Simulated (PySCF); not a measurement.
# C$_{5}$H$_{8}$: what the fields show

| atom | x (Å) | y (Å) | z (Å) |
| --- | --- | --- | --- |
| C | -1.1539 | 0.3446 | 2.4713 |
| C | -0.9794 | 0.5772 | 1.1627 |
| C | 0.1619 | 0.1232 | 0.3876 |
| C | 0.3275 | 0.3651 | -0.9234 |
| C | 1.4859 | -0.0844 | -1.7445 |
| H | -2.0335 | 0.7110 | 3.0056 |
| H | -0.4186 | -0.2226 | 3.0499 |
| H | -1.7390 | 1.1505 | 0.6160 |
| H | 0.9264 | -0.4526 | 0.9252 |
| H | -0.4489 | 0.9420 | -1.4434 |
| H | 2.2106 | -0.6574 | -1.1477 |
| H | 2.0140 | 0.7745 | -2.1931 |
| H | 1.1571 | -0.7179 | -2.5861 |

Geometry: PBE0-D3(BJ)/def2-SVP.

Computed with wB97X-D/pcSseg-2, SCF density, gas phase, non-relativistic in PySCF.

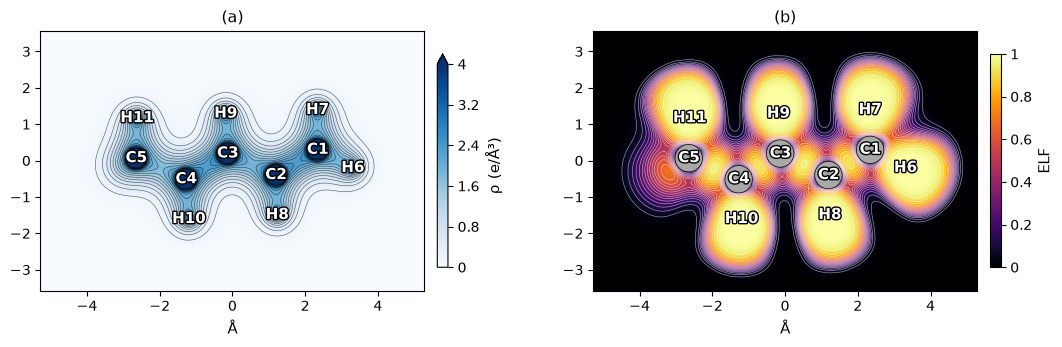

Figure 1. (a) total electron density; (b) ELF on the plane of atoms C5, C4 and H10. Grey discs cover the atomic cores in the ELF map.

Question: What does the map show?

Answer:
- The plane passes through C and H nuclei.
- C–C (1.34 Å): ρ at the midpoint is about 2.3 e/Å³; the ELF peaks at about 0.95 between the atoms: a short, multiple covalent bond.
- C–H (1.09 Å): the density is about 2 e/Å³ at the midpoint; the ELF climbs to about 1 towards the hydrogen, as it does in any bond to H: a covalent bond by its length.
- C–C (1.45 Å): ρ at the midpoint is about 1.9 e/Å³; the ELF peaks at about 0.95 between the atoms; localised, covalent bonding.

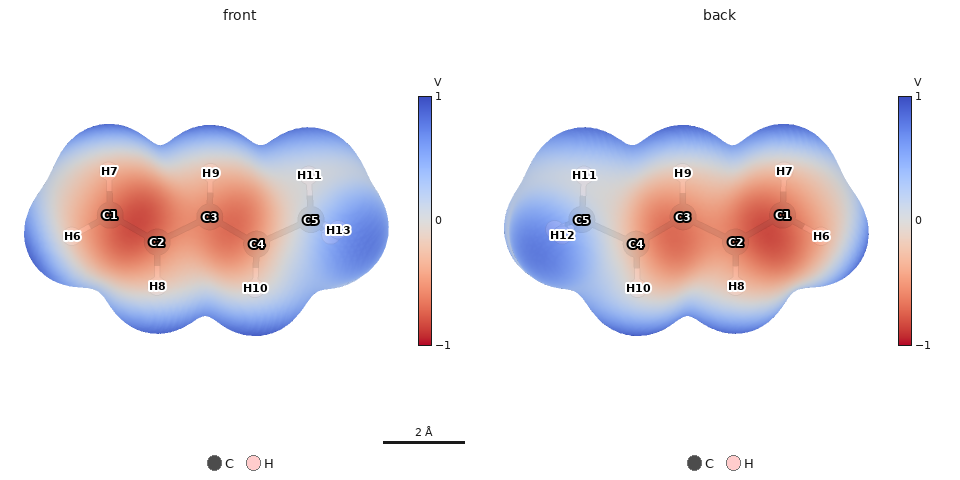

Figure 2. The electrostatic potential painted on the density surface at 0.002 e/bohr³, seen from the front and from behind; red is negative and blue positive.

Question: Describe the electrostatic potential map.

Answer: The most negative region (about −0.8 V, or −18 kcal/mol for a unit charge) lies over the π face of C1 and C2, the most positive (about +0.8 V, or +18 kcal/mol for a unit charge) over the H atoms.

Run time: the wB97X-D/pcSseg-2 NMR shielding run behind this (13 atoms in its input) needed 48 s of wall time on one thread of Arm Neoverse V2, with a peak memory of 1.3 GiB. The host was shared, so the time is rough.
